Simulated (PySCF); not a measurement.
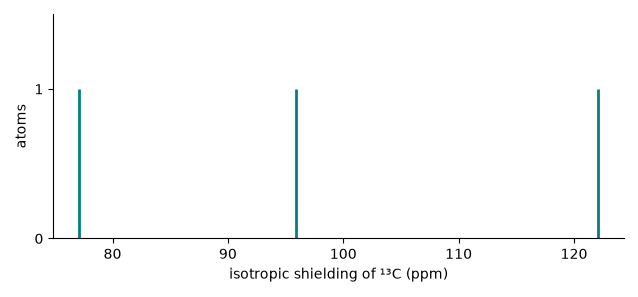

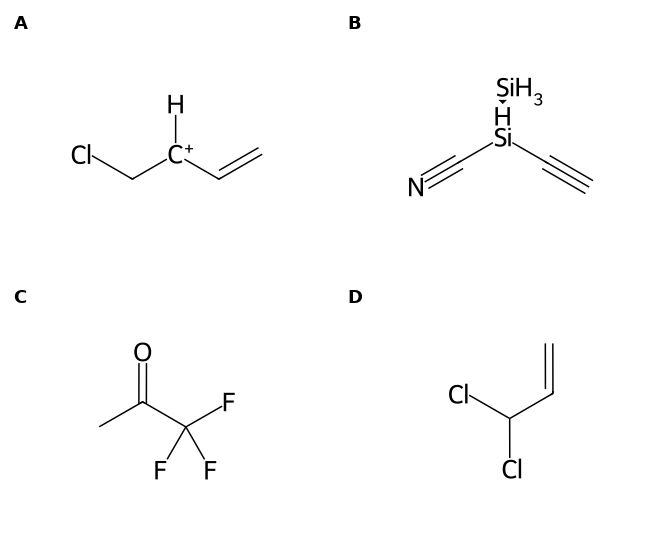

The sticks are computed shieldings of one of the molecules, for one fixed geometry (PBE0-D3(BJ)/def2-SVP) with near-equal lines merged to their mean. Low shielding means a high chemical shift. Method: GIAO PBE0/aug-cc-pVDZ NMR shielding, non-relativistic, gas phase (PySCF 2.14.0).

**Which molecule gives this pattern?**

B, `C#C[Si@H]([SiH3])C#N`. Its 3 C atoms give lines at 77.1, 95.9, 122.1 ppm.

Timing: 4 timed runs behind this (PBE0/aug-cc-pVDZ NMR shielding; inputs of 9 to 11 atoms) needed 12 to 25 s of wall time each, on one thread (processor not recorded).
